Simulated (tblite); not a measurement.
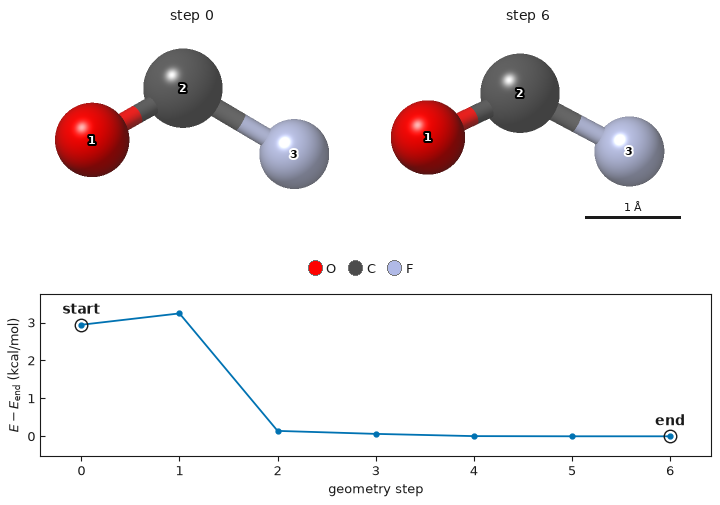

First and last geometry of a relaxation of FCO (multiplicity 2), with the history of the run. Style: ball-and-stick. Shown at a tilt.

All numbers below come from GFN2-xTB geometry optimisation, gas phase (tblite 0.8.0). 

### Read the history and describe the run.

It converged. The largest move after the best rigid fit is that of C2, 0.056 Å. By element the largest moves are C 0.056 Å, F 0.029 Å, O 0.027 Å. Among the contacts that change: C2–F3 1.380 → 1.326 Å, O1–C2 1.202 → 1.173 Å. Bond angles that change, for instance: O1–C2–F3 120.9° → 127.3°. The energy falls by 2.94 kcal/mol in 6 geometry steps.

```csv
step,"E − E(0), kcal/mol"
0,0.00
1,0.30
2,-2.80
3,-2.88
4,-2.94
5,-2.94
6,-2.94
```

The GFN2-xTB geometry optimisation behind this (3 atoms in its input) took 0.01 s of wall time on one thread of Arm Neoverse V1, with a peak memory of 0.17 GiB. The host was shared with other jobs, which can slow a run.
